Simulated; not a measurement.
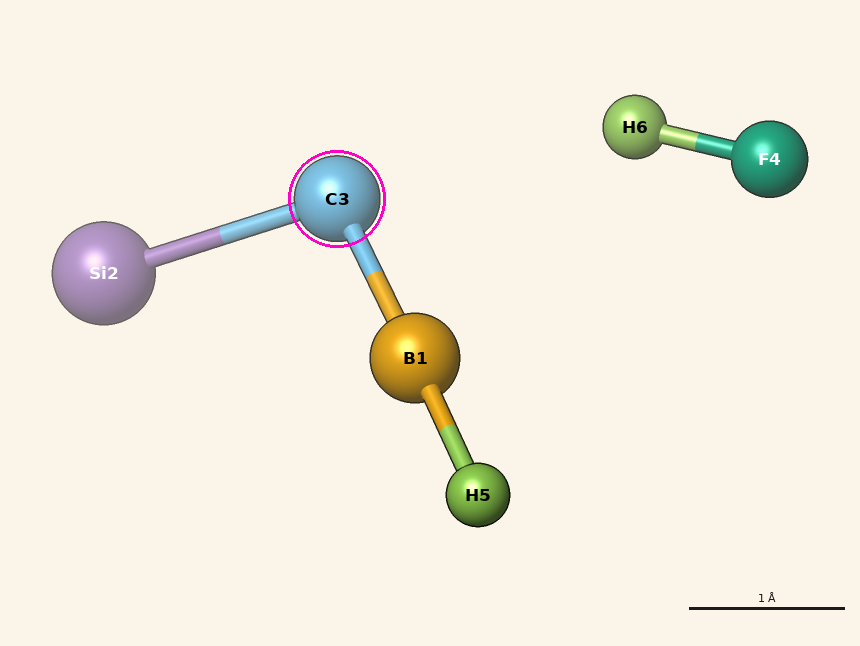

Orthographic view. Atoms fade into the background with distance from the viewer. Computed geometry: PBE-D4/def2-SVP optimisation. No frequency run is at hand to confirm it as a minimum.

Q: Which atoms are bonded to the circled atom?

A: The circled atom is C3; it is bonded to B1, Si2.

Q: Which atom is farthest from the viewer?

A: Si2, 1.1 Å behind the mean position.

Q: Which atom is nearest the viewer?

A: H5, 1.0 Å in front of the mean position.

Q: Which two atoms are farthest apart in space?

A: Si2 and F4, 4.55 Å.

Run time: a run of the calculation behind this (6 atoms in its input) took 27 s of wall time on 2 threads of Arm Neoverse V2. The host was shared, so the time is rough. The program was a development build.
